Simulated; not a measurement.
**Scatterers in a linear Ca-Pd chain**

Which defect blocks the current most, and in which spin?

Main program and level: unnamed code; DFT PBE, plane waves, PAW; relaxation of a chain's period, in the first sound run; inputs show where later runs differ.

### Step 1. Starting point

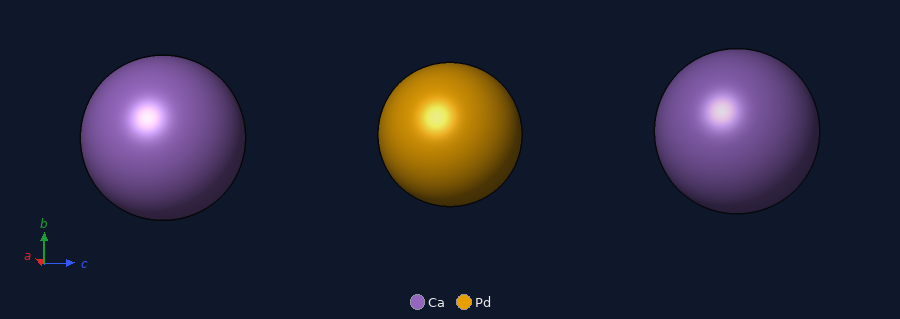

The cell as given, from the side, with the c axis across the page (calcium purple, palladium orange). Some periodic images of atoms are drawn too.

The cell holds 2 atoms: 1 Ca and 1 Pd. Cell: a = 7.500 Å, b = 7.500 Å, c = 6.111 Å, α = 90.0°, β = 90.0°, γ = 90.0°. Vacuum lies along a and b. The structure's axis is c.

### Step 2. Relaxing the period

Band widths follow the bond lengths, so the chain is relaxed first. The atoms and the third cell vector are free; the box across stays fixed as vacuum. Moments are seeded so that a magnetic state can form if it lies lower. A Fermi-Dirac smearing is set since the result may be a metal. The pressure printed is a third of the stress's trace over the whole box, vacuum included; only the stress along the axis is relaxed.

input.yaml

```yaml
crystal:
  lattice:
    - [7.5, 0.0, 0.0]
    - [0.0, 7.5, 0.0]
    - [0.0, 0.0, 6.111]
  atoms:
    - { symbol: Ca, position: [0.5, 0.5, 0.0], spin: 0.5 }
    - { symbol: Pd, position: [0.5, 0.5, 0.5], spin: 0.6 }
magnetization:
  spin_polarized: true
kpoints:
  mp_grid: { grid: [1, 1, 14] }
scf:
  occupations: { method: fermi_dirac, width: 0.05 }
hamiltonian:
  xc: pbe
relax:
  cell: { fix: [a, b, alpha, beta, gamma] }
  max_steps: 60
```

Command:

```sh
> dft run input.yaml --threads 4 --pin off --max-ram 8192MiB --backend cpu --events-out ev --progress --plain --runs-dir out
```

Numbers of over 12 decimals in the logs are rounded to 6 here.

Log:

```text
Engine: dft, aarch64-unknown-linux-gnu
Pseudopotentials: kind: paw
Pseudopotential: Ca, paw, valence charge 10, recommended cutoff 420 eV (normal), Ca.paw
Pseudopotential: Pd, paw, valence charge 18, recommended cutoff 420 eV (normal), Pd.paw
Functional definition: PBE
  parameter kappa = 0.804
  parameter beta = 0.066725
  exchange = pbe_x(kappa = kappa, mu = beta*pi^2/3)
  correlation = pbe_c(beta = beta)
Crystal: 2 atoms, lattice volume = 343.744 Å³
Basis set: ecut = 420 eV, 6701 PW (Γ), exchange–correlation on 108×108×90 points (8 copies of the dense FFT grid, shifted against one another)
Bands: 19, of which v1, the nominal top of the filled ones, is band 14 counted from 1 (13 counted from 0)
Symmetry: 16 space group operations
Space group: P4/mmm (ITA 123), of the structure as read, at distance tolerance 7.0e-5 Å
Magnetic group: BNS 123.339 (UNI 999), of the structure as read, at distance tolerance 7.0e-5 Å
k-points: 8 of 14
Non-local potential: Ca, projectors of the file, l = 0: 3, l = 1: 2, l = 2: 2
Non-local potential: Pd, projectors of the file, l = 0: 2, l = 1: 2, l = 2: 2, l = 3: 1
PAW form: soft (Blöchl's): semilocal exchange-correlation on the pseudo side does not see the compensation charge
PAW one-centre angular grid: Ca, 110 points (default); XC on 64 Gauss nodes
PAW one-centre angular grid: Pd, 590 points (default); XC on 64 Gauss nodes
Initial density: superposition of atomic densities (neutral atoms: chi_scale 0, normalization atom)
Starting moments: Σ|m| = 1.1 μB on 2 of 2 sites
Initial wavefunctions: pseudopotential atomic-orbital guess
Functional: x = pbe(κ = 0.804, μ = 0.219515), c = pbe(β = 0.066725)
SCF iter   1: F=—  HF=-8787.501968 eV  |F-HF|=—  |Δ(HF+E_count)|=         —  Δρ=1.67e-2 (↑1.67e-2 ↓9.09e-3)  dr2=1.51e0  dr2_m=2.80e-1  M=0.147 μB ∫|m|=0.168 μB  β_m=0.30  ethr=3.10e-3  ⟨swp⟩=7.3  Hψ=1837  notcnv=0
preconditioner: auto → LDOS  [metal: Δε(μ)=0.050 eV  Ē_g=2.488 eV  σ=0.050 eV  W_gap=0.24  n_scr=30 (ndim 8)  ℏωp=6.9 eV  f_vac=0.607  D(μ)=2.61/eV (n_scr^D=6)]
spin=Collinear: LDOS preconditioning applied to the charge; magnetization (m = ρ↑ − ρ↓) channel mixes plain (no charge-response kernel on spin).
SCF iter   2: F=—  HF=-8787.339886 eV  |F-HF|=—  |Δ(HF+E_count)|=   1.62e-1  Δρ=1.07e-2 (↑1.07e-2 ↓6.80e-3)  dr2=5.01e-1  dr2_m=1.76e-1  M=0.071 μB ∫|m|=0.084 μB  β_m=0.30  ethr=3.10e-3  ⟨swp⟩=2.4  Hψ=521  notcnv=0  defer=1
SCF iter   3: F=—  HF=-8787.295262 eV  |F-HF|=—  |Δ(HF+E_count)|=   4.46e-2  Δρ=6.18e-3 (↑5.51e-3 ↓6.18e-3)  dr2=1.03e-1  dr2_m=9.45e-2  M=0.047 μB ∫|m|=0.057 μB  β_m=0.30  ethr=1.79e-3  ⟨swp⟩=2.0  Hψ=459  notcnv=0  defer=5
SCF iter   4: F=—  HF=-8787.325819 eV  |F-HF|=—  |Δ(HF+E_count)|=   3.06e-2  Δρ=4.23e-3 (↑3.83e-3 ↓4.23e-3)  dr2=8.72e-3  dr2_m=4.97e-2  M=0.036 μB ∫|m|=0.045 μB  β_m=0.30  ethr=3.67e-4  ⟨swp⟩=2.6  Hψ=431  notcnv=0  defer=5
SCF iter   5: F=—  HF=-8787.341455 eV  |F-HF|=—  |Δ(HF+E_count)|=   1.56e-2  Δρ=2.98e-3 (↑2.89e-3 ↓2.98e-3)  dr2=1.57e-3  dr2_m=2.65e-2  M=0.027 μB ∫|m|=0.034 μB  β_m=0.30  ethr=3.11e-5  ⟨swp⟩=2.0  Hψ=486  notcnv=0  defer=5
SCF iter   6: F=—  HF=-8787.348482 eV  |F-HF|=—  |Δ(HF+E_count)|=   7.03e-3  Δρ=2.12e-3 (↑2.12e-3 ↓2.12e-3)  dr2=9.01e-5  dr2_m=1.41e-2  M=0.020 μB ∫|m|=0.026 μB  β_m=0.30  ethr=5.61e-6  ⟨swp⟩=2.5  Hψ=599  notcnv=0  defer=5
SCF iter   7: F=—  HF=-8787.350454 eV  |F-HF|=—  |Δ(HF+E_count)|=   1.97e-3  Δρ=1.56e-3 (↑1.54e-3 ↓1.56e-3)  dr2=4.88e-5  dr2_m=7.59e-3  M=0.015 μB ∫|m|=0.020 μB  β_m=0.30  ethr=3.22e-7  ⟨swp⟩=2.1  Hψ=430  notcnv=0  defer=4
Mixer restart at iter 7: flushing history
spin-set hold released at iteration 7 (site moments contracting): the magnetisation degrees of freedom join the quasi-Newton model from the next iteration; the mixer history was flushed
SCF iter   8: F=—  HF=-8787.351571 eV  |F-HF|=—  |Δ(HF+E_count)|=   1.12e-3  Δρ=1.15e-3 (↑1.13e-3 ↓1.15e-3)  dr2=3.08e-5  dr2_m=4.08e-3  M=0.011 μB ∫|m|=0.016 μB  β_m=0.65  ethr=1.74e-7  ⟨swp⟩=2.0  Hψ=422  notcnv=0  defer=4
SCF iter   9: F=—  HF=-8787.352862 eV  |F-HF|=—  |Δ(HF+E_count)|=   1.29e-3  Δρ=4.88e-5 (↑4.88e-5 ↓4.49e-5)  dr2=5.60e-7  dr2_m=6.77e-6  M=0.000 μB ∫|m|=0.004 μB  β_m=0.82  ethr=1.10e-7  ⟨swp⟩=3.2  Hψ=680  notcnv=0  defer=4
SCF iter  10: F=—  HF=-8787.352866 eV  |F-HF|=—  |Δ(HF+E_count)|=   3.97e-6  Δρ=1.86e-5 (↑1.20e-5 ↓1.86e-5)  dr2=5.87e-7  dr2_m=6.93e-7  M=-0.000 μB ∫|m|=0.002 μB  β_m=0.91  ethr=3.57e-10  ⟨swp⟩=5.0  Hψ=994  notcnv=0
SCF iter  11: F=—  HF=-8787.352867 eV  |F-HF|=—  |Δ(HF+E_count)|=   7.84e-7  Δρ=7.23e-6 (↑7.23e-6 ↓5.35e-6)  dr2=3.64e-7  dr2_m=2.53e-8  M=-0.000 μB ∫|m|=0.001 μB  β_m=0.76  ethr=2.00e-9  ⟨swp⟩=2.0  Hψ=509  notcnv=0  defer=4
SCF iter  12: F=—  HF=-8787.352867 eV  |F-HF|=—  |Δ(HF+E_count)|=   3.20e-8  Δρ=2.16e-6 (↑1.95e-6 ↓2.16e-6)  dr2=1.26e-8  dr2_m=1.16e-8  M=-0.000 μB ∫|m|=0.001 μB  β_m=0.88  ethr=3.57e-10  ⟨swp⟩=2.2  Hψ=1045  notcnv=0
SCF iter  13: F=—  HF=-8787.352867 eV  |F-HF|=—  |Δ(HF+E_count)|=   1.05e-7  Δρ=6.93e-7 (↑6.93e-7 ↓6.52e-7)  dr2=4.77e-10  dr2_m=1.33e-9  M=-0.000 μB ∫|m|=0.000 μB  β_m=0.94  ethr=4.49e-11  ⟨swp⟩=4.0  Hψ=898  notcnv=0
SCF iter  14: F=—  HF=-8787.352867 eV  |F-HF|=—  |Δ(HF+E_count)|=   1.57e-8  Δρ=2.97e-7 (↑2.97e-7 ↓2.41e-7)  dr2=5.77e-10  dr2_m=1.14e-10  M=-0.000 μB ∫|m|=0.000 μB  β_m=0.89  ethr=1.70e-12  ⟨swp⟩=3.6  Hψ=731  notcnv=0
SCF iter  15: F=-8787.352867 eV  HF=-8787.352867 eV  |F-HF|=7.09e-11  |Δ(HF+E_count)|=   1.30e-9  Δρ=8.21e-8 (↑8.21e-8 ↓4.97e-8)  dr2=1.02e-10  dr2_m=2.99e-12  M=-0.000 μB ∫|m|=0.000 μB  ethr=1.70e-12  ⟨swp⟩=3.0  Hψ=656  notcnv=0
WARN: the starting moments were not kept: the SCF closed with an absolute magnetisation of 1.2e-5 μB, where they sum to 1.1 μB in size (2 sites). That is at most 0.1 of that sum. Measured as dr2_m measures the in/out step, that magnetisation stands 6.5e-12 eV from none, at or under the dr2_threshold of 1.0e-7 eV: it is no larger than a step whose dr2_m would equal this threshold. The system may hold no moment; this S [...]
SCF 1 converged in 15 iterations: F = -8787.352867 eV  dr2 = 1.02e-10
  greatest PAW one-centre occupation: 0.999 electrons in one spin orbital (limit 2), on the Pd atom at site 1 (counted from 0), in its partial waves of l = 0
relax step   1: F+E_penalty+E_count = -8787.35286701 eV  Δ(F+E_penalty+E_count) = +0.000e0 eV  max|allowed force component| = 1.578e-29 eV/Å  Δτ_max = 0.0000 Å  P = -1.261 GPa  Ω = 343.744 Å³  fix = [a, b, alpha, beta, gamma]  reactions: a -0.265, b -0.265 GPa  (15 SCF iters, dr2 threshold 1.00e-7 eV, accepted)
[...]
SCF 3 converged in 8 iterations: F = -8787.963108 eV  dr2 = 1.17e-7
relax step   3: F+E_penalty+E_count = -8787.96310821 eV  Δ(F+E_penalty+E_count) = -2.739e-1 eV  max|allowed force component| = 9.466e-30 eV/Å  Δτ_max = 0.0000 Å  P = -0.903 GPa  Ω = 309.894 Å³  energy of the carried Pulay correction = +8.861e-4 eV  fix = [a, b, alpha, beta, gamma]  reactions: a -0.278, b -0.278 GPa  (8 SCF iters, dr2 threshold 2.00e-7 eV, accepted)
[...]
relax step   4: F+E_penalty+E_count = -8788.11363451 eV  Δ(F+E_penalty+E_count) = -1.505e-1 eV  max|allowed force component| = 2.209e-29 eV/Å  Δτ_max = 0.0000 Å  P = -0.381 GPa  Ω = 293.137 Å³  energy of the carried Pulay correction = +1.349e-3 eV  fix = [a, b, alpha, beta, gamma]  reactions: a -0.290, b -0.290 GPa  (9 SCF iters, dr2 threshold 2.00e-7 eV, accepted)
[...]
relax step   5: F+E_penalty+E_count = -8788.12004021 eV  Δ(F+E_penalty+E_count) = -6.406e-3 eV  max|allowed force component| = 4.733e-29 eV/Å  Δτ_max = 0.0000 Å  P = -0.112 GPa  Ω = 287.193 Å³  energy of the carried Pulay correction = +1.517e-3 eV  fix = [a, b, alpha, beta, gamma]  reactions: a -0.295, b -0.295 GPa  (8 SCF iters, dr2 threshold 2.00e-7 eV, accepted)
[...]
relax step   6: F+E_penalty+E_count = -8788.12133306 eV  Δ(F+E_penalty+E_count) = -1.293e-3 eV  max|allowed force component| = 9.782e-29 eV/Å  Δτ_max = 0.0000 Å  P = -0.201 GPa  Ω = 289.037 Å³  energy of the carried Pulay correction = +1.464e-3 eV  fix = [a, b, alpha, beta, gamma]  reactions: a -0.294, b -0.294 GPa  (7 SCF iters, dr2 threshold 1.61e-7 eV, accepted)
Basis set: ecut = 420 eV, 5689 PW (Γ), exchange–correlation on 108×108×72 points (8 copies of the dense FFT grid, shifted against one another)
Initial wavefunctions: pseudopotential atomic-orbital guess (no wavefunctions were taken with the density)
iter 1 solved again at ethr=5.37e-7 eV; its pass at ethr=3.10e-3 eV (dr2=1.50e-4 eV) is discarded
SCF iter   1: F=—  HF=-8788.119858 eV  |F-HF|=—  |Δ(HF+E_count)|=         —  Δρ=7.24e-5 (↑7.24e-5 ↓7.24e-5)  dr2=9.25e-6  dr2_m=3.83e-12  M=-0.000 μB ∫|m|=0.000 μB  β_m=0.30  ethr=5.37e-7  ⟨swp⟩=3.2  Hψ=2644  notcnv=0
preconditioner: auto → Resta (q_TF=auto, 1.849 Å⁻¹)  ε∞=5.1  [insulator: Δε(μ)=0.775 eV  Ē_g=3.759 eV  σ=0.050 eV  W_gap=1.00  n_scr=30 (ndim 8)  ℏωp=7.6 eV  f_vac=0.656  D(μ)=0.00/eV (n_scr^D=0)  ε∞_Penn≈5.1  vacuum switching on, ρ_ref=1.0e-3 e/Å³]
spin=Collinear: Resta preconditioning applied to the charge; magnetization (m = ρ↑ − ρ↓) channel mixes plain (no charge-response kernel on spin).
SCF iter   2: F=—  HF=-8788.119869 eV  |F-HF|=—  |Δ(HF+E_count)|=   1.10e-5  Δρ=4.92e-5 (↑4.92e-5 ↓4.92e-5)  dr2=4.36e-6  dr2_m=2.05e-12  M=-0.000 μB ∫|m|=0.000 μB  β_m=0.56  ethr=3.30e-8  ⟨swp⟩=2.8  Hψ=494  notcnv=0
SCF iter   3: F=—  HF=-8788.119874 eV  |F-HF|=—  |Δ(HF+E_count)|=   4.87e-6  Δρ=1.55e-5 (↑1.55e-5 ↓1.55e-5)  dr2=2.97e-6  dr2_m=1.10e-13  M=0.000 μB ∫|m|=0.000 μB  β_m=0.46  ethr=1.56e-8  ⟨swp⟩=2.0  Hψ=400  notcnv=0
SCF iter   4: F=—  HF=-8788.119732 eV  |F-HF|=—  |Δ(HF+E_count)|=   1.43e-4  Δρ=3.74e-6 (↑3.74e-6 ↓3.74e-6)  dr2=5.18e-8  dr2_m=3.31e-14  M=-0.000 μB ∫|m|=0.000 μB  β_m=0.69  ethr=1.06e-8  ⟨swp⟩=2.0  Hψ=384  notcnv=0
SCF iter   5: F=—  HF=-8788.119732 eV  |F-HF|=—  |Δ(HF+E_count)|=   1.09e-7  Δρ=4.51e-7 (↑4.50e-7 ↓4.51e-7)  dr2=2.11e-9  dr2_m=1.16e-14  M=0.000 μB ∫|m|=0.000 μB  β_m=0.83  ethr=1.85e-10  ⟨swp⟩=2.0  Hψ=512  notcnv=0
SCF iter   6: F=—  HF=-8788.119732 eV  |F-HF|=—  |Δ(HF+E_count)|=   2.34e-9  Δρ=7.25e-8 (↑7.22e-8 ↓7.25e-8)  dr2=2.06e-10  dr2_m=2.40e-15  M=0.000 μB ∫|m|=0.000 μB  β_m=0.90  ethr=7.55e-12  ⟨swp⟩=2.0  Hψ=442  notcnv=0
SCF iter   7: F=—  HF=-8788.119732 eV  |F-HF|=—  |Δ(HF+E_count)|=   4.20e-8  Δρ=3.75e-8 (↑3.75e-8 ↓3.75e-8)  dr2=4.02e-11  dr2_m=6.26e-18  M=-0.000 μB ∫|m|=0.000 μB  β_m=0.95  ethr=1.00e-12  ⟨swp⟩=2.0  Hψ=466  notcnv=0
SCF iter   8: F=-8788.119732 eV  HF=-8788.119732 eV  |F-HF|=5.46e-12  |Δ(HF+E_count)|=  8.00e-11  Δρ=1.34e-8 (↑1.34e-8 ↓1.34e-8)  dr2=2.09e-12  dr2_m=6.39e-17  M=-0.000 μB ∫|m|=0.000 μB  ethr=1.00e-12  ⟨swp⟩=5.6  Hψ=1140  notcnv=0
the starting moments were not kept: the SCF closed with an absolute magnetisation of 7.7e-10 μB, where they sum to 1.1 μB in size (2 sites). That is at most 0.1 of that sum. Measured as dr2_m measures the in/out step, that magnetisation stands 1.0e-19 eV from none, at or under the dr2_threshold of 2.0e-11 eV: it is no larger than a step whose dr2_m would equal this threshold.
SCF 7 converged in 8 iterations: F = -8788.119732 eV  dr2 = 2.09e-12
relax step   7: F+E_penalty+E_count = -8788.11973158 eV  Δ(F+E_penalty+E_count) = +1.601e-3 eV  max|allowed force component| = 9.466e-30 eV/Å  Δτ_max = 0.0000 Å  P = -0.201 GPa  Ω = 289.037 Å³  fix = [a, b, alpha, beta, gamma]  reactions: a -0.293, b -0.293 GPa  stress off target by 1.76e-2 GPa on what of the cell is left free  SCF on the basis re-selected at this cell (its energy is not comparable with the rows above)  (8 SCF iters)
basis re-selected at this cell: Δ(F+E_penalty+E_count) = +1.601e-3 eV, ΔP = +0.000 GPa vs the last step (what re-selecting the basis moved, of the pressure what is left beyond the Pulay correction that the steps carried, after the strain that the cell walked since its last selection, with what the two solves' SCF thresholds leave and, on support functions, any second-order correction that the steps lacked; it is no measure of the basis error at this ecutwfc). The dense FFT grid was sized anew with the basis: this SCF ran on 54×54×36 points, the steps before it on 54×54×45, so part of this shift can come from that change (see relax.cell in the input reference). [rest of the remark cut]
SCF converged after 8 iterations
Magnetization: -0.0000 μB (14.0000 up, 14.0000 down)
Absolute magnetization: 0.0000 μB (∫|ρ↑−ρ↓|, with the PAW one-centre terms)
Spin contamination: 0.0000 ħ² per cell (⟨S²⟩ above its minimum at these occupations)
Per-site moments (μB) at R_I (Å): [(8.319454872656279e-11, 1.059802), (-9.317523783844865e-11, 1.059802)]
Free energy (F): -8788.119732 eV
Harris-Foulkes:  -8788.119732 eV  (|F-HF|=5.46e-12)
Internal energy: -8788.119675 eV  (E = F + TS)
E sigma→0 (E₀):  -8788.119704 eV
Entropy (-TS):   -0.000056 eV (-0.028 meV/atom)
Fermi energy:    -1.051450 eV
--- Per-component energies (eV) ---
  E_band       = -737.145022
  E_kinetic    = 796.039150
  E_local      = -7056.760548  (includes V_loc(G=0)·N_el)
  E_nonlocal   = 282.054610
  E_hartree    = 3009.965302
  E_xc         = -303.789704
  E_vxc        = -379.585408  (∫ρ·V_xc dr)
  E_paw        = -4611.070354  (= ΣΔE_a)
  E_vpaw       = -398.823728  (= ΣTr[D̂ρ^β])
  E_aug_tail   = 0.000197  (compensation charges beyond the density's cutoff)
  E_ewald      = -904.558329
  E_smearing   = -0.000056  (= −TS)
  E_closure    = -0.000000  (closes the sum)
  Σ components = -8788.119732   (vs F -8788.119732, Δ=0.00e0)
--- Forces (eV/Å), atoms counted from 1 ---
  atom   1  Ca     0.00000000    -0.00000000     0.00000000
  atom   2  Pd     0.00000000    -0.00000000     0.00000000
  max |Σ_I F_I| component: 6.94e-29 eV/Å
--- Stress (GPa, compression-positive) ---
       -0.292714       0.000000       0.000000
        0.000000      -0.292714       0.000000
        0.000000       0.000000      -0.017588
  P = ⅓ Tr σ = -0.2010 GPa (-2.010 kbar)
--- Relaxed structure (6 steps of the walk, 6 accepted, 1 SCFs on fresh bases) ---
  F+E_penalty+E_count = -8788.11973158 eV   max|allowed force component| = 9.466e-30 eV/Å   (the final SCF, on the basis selected at the relaxed cell)
  cell:  # Å, volume = 289.0369 Å³
    - [7.5, 0.0, 0.0]
    - [0.0, 7.5, 0.0]
    - [0.0, 0.0, 5.138433]
  atoms:
    - { symbol: Ca, position: [0.5, 0.5, 0.0] }
    - { symbol: Pd, position: [0.5, 0.5, 0.5] }
```

It took 14 s on 4 threads of Arm Neoverse V1, shared host; peak memory 0.61 GiB; 52 s of CPU time.

Step by step:

```tsv
step	energy less that of the first step (eV)	largest force component (eV/Å)	pressure (GPa)	volume (Å³)
1	0.0000	0.0000	-1.26	343.74
2	-0.3363	0.0000	-1.17	326.65
3	-0.6102	0.0000	-0.90	309.89
4	-0.7608	0.0000	-0.38	293.14
5	-0.7672	0.0000	-0.11	287.19
6	-0.7685	0.0000	-0.20	289.04
7*	-0.7669	0.0000	-0.20	289.04
```

Relaxation steps marked * repeat the geometry before them on a plane-wave basis chosen anew for their cell, so energy and pressure can jump there.

The run keeps the 16 symmetry operations that it works with, so distortions that break them were not tested.

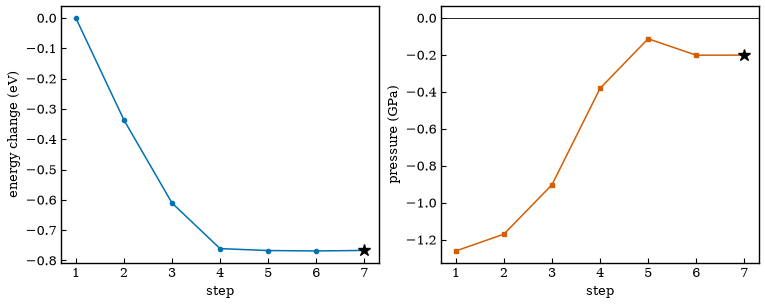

Energy and pressure along the relaxation. Stars mark steps on a basis chosen anew.

```tsv
cell as run	before	after	change
c (Å)	6.111	5.138	-15.9 %
```

The relaxed structure:

```
Ca Pd
1.0
     7.50000    0.00000    0.00000
     0.00000    7.50000    0.00000
     0.00000    0.00000    5.13843
Ca Pd
1 1
Direct
  0.50000 0.50000 0.00000
  0.50000 0.50000 0.50000
```

This step gave:

```
cell length along the wire : 5.138 Å
```

The cell's length comes to 5.138 Å with no moment. That is -16 % against the start, more than a small adjustment.

The cell shrank by 15.9 % in its periodic edges.

(Continued in part 2 of 5.)

[Logs are printed without paths, hosts, clocks, repeated set-up lines and the standing remarks that a program may print on its own settings, such as how far it seeks lower states.]

[Hosts, paths, dates, database ids (printed as entryN), source tags and the programs' standing remarks are cut or masked in the printed files.]
